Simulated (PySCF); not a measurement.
**HCl (SMILES Cl): NEVPT2(4,6)/BFD-VTZ (density fitting with cc-pvtz-jkfit, core potential)**

What is the vertical singlet–triplet gap of HCl at NEVPT2(4,6)/BFD-VTZ (density fitting with cc-pvtz-jkfit, core potential)? Input form: a Python script.

The results are computed with PySCF 2.14.0.

4 further runs of the same task are left out: 4 for a faulty analytic Hessian.

## Step 1: The system as given

HCl: 2 atoms, total charge 0, spin state singlet. SMILES: `Cl`. The coordinates come from a PBE0-D4/def2-TZVP relaxation.

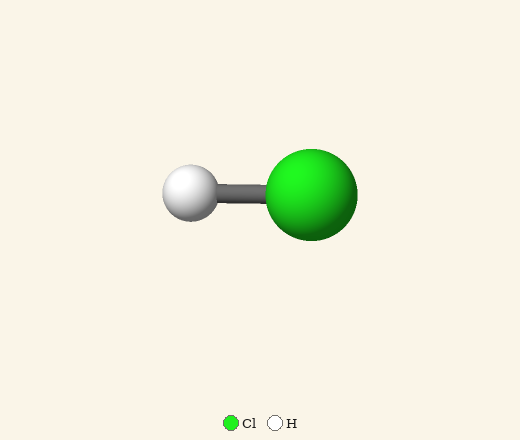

Viewed from a chosen angle; chlorine green, hydrogen white.

## Step 2: The energy at NEVPT2(4,6)/BFD-VTZ (density fitting with cc-pvtz-jkfit, core potential)

The input, run.py:

```python
# Cl
from pyscf import gto, mcscf, mrpt

molecule = gto.Mole()
molecule.atom = '''
Cl
H 1 1.278791
'''
molecule.verbose = 3
molecule.spin = 0
molecule.ecp = {'Cl': 'bfd', 'H': 'bfd'}
molecule.max_memory = 1860
molecule.basis = 'bfd-vtz'
molecule.build()

calc0 = molecule.RHF()
calc0 = calc0.density_fit(auxbasis='cc-pvtz-jkfit')
calc0.kernel()

cas = mcscf.CASSCF(calc0, 6, 4)
cas.fix_spin_(ss=0.0)
cas.natorb = True
cas.kernel()
e_pt2 = mrpt.NEVPT(cas).kernel()
energy = cas.e_tot + e_pt2
print('E = %.10f Eh' % energy)
```

Started as:

```sh
$ OMP_NUM_THREADS=1 python run.py
```

Log:

```text
converged SCF energy = -15.3683055067494
CASSCF energy = -15.4206705017758
CASCI E = -15.4206705017758  E(CI) = -4.92902006500396  S^2 = 0.0000000
Sr    (-1)',   E = -0.00955673569092
Si    (+1)',   E = -0.01632995470179
Sijrs (0)  ,   E = -0.03321274756224
Sijr  (+1) ,   E = -0.00898166142621
Srsi  (-1) ,   E = -0.03283329457986
Srs   (-2) ,   E = -0.01644864442341
Sij   (+2) ,   E = -0.00554367840288
Sir   (0)' ,   E = -0.03752889835434
Nevpt2 Energy = -0.160435615141646
E = -15.5811061169 Eh
```

Run time: 8.7 s. Hardware: 1 thread of Arm Neoverse V2, shared host; peak memory 0.13 GiB.

## Step 3: The triplet, same level

The input, calc.py:

```python
from pyscf import gto, mcscf, mrpt

molecule = gto.M(
    atom='''
Cl
H 1 1.278791
''',
    verbose=3,
    max_memory=1860,
    ecp={'Cl': 'bfd', 'H': 'bfd'},
    basis='bfd-vtz',
    charge=0,
    spin=2,
)

calc0 = molecule.ROHF()
calc0 = calc0.density_fit(auxbasis='cc-pvtz-jkfit')
calc0.kernel()
if not calc0.converged:
    calc0 = calc0.newton().run(calc0.mo_coeff, calc0.mo_occ)

cas = mcscf.CASSCF(calc0, 6, 4)
cas.fix_spin_(ss=2.0)
cas.natorb = True
cas.kernel()
e_pt2 = mrpt.NEVPT(cas).kernel()
e_tot = cas.e_tot + e_pt2
print(f'total energy: {e_tot:.8f} hartree')
```

Started as:

```sh
$ OMP_NUM_THREADS=1 python calc.py
```

Log:

```text
converged SCF energy = -15.10172728621
CASSCF energy = -15.1339458983979
CASCI E = -15.1339458983979  E(CI) = -4.75563345295145  S^2 = 2.0000000
Sr    (-1)',   E = -0.01023759471827
Si    (+1)',   E = -0.01154585091731
Sijrs (0)  ,   E = -0.03257206910643
Sijr  (+1) ,   E = -0.01469962284315
Srsi  (-1) ,   E = -0.03936242497016
Srs   (-2) ,   E = -0.01238862978384
Sij   (+2) ,   E = -0.00280285702711
Sir   (0)' ,   E = -0.03784037536048
Nevpt2 Energy = -0.161449424726743
total energy: -15.29539532 hartree
```

Wall time 7.8 s (1 thread of Arm Neoverse V2, shared host); peak memory 0.13 GiB.

## Step 4: What came out

At NEVPT2(4,6)/BFD-VTZ (density fitting with cc-pvtz-jkfit, core potential):

```
                                        quantity         value
                           singlet: total energy  -15.58111 Eh
   singlet: dipole moment (Hartree–Fock density)        1.18 D
    singlet: HOMO energy (Hartree–Fock orbitals)     -12.91 eV
    singlet: LUMO energy (Hartree–Fock orbitals)       4.59 eV
  singlet: HOMO–LUMO gap (Hartree–Fock orbitals)      17.50 eV
                           triplet: total energy  -15.29540 Eh
   triplet: dipole moment (Hartree–Fock density)        0.84 D
vertical energy of the triplet above the singlet      7.775 eV
```

At this shape the triplet lies 7.77 eV (179 kcal/mol) above the singlet.
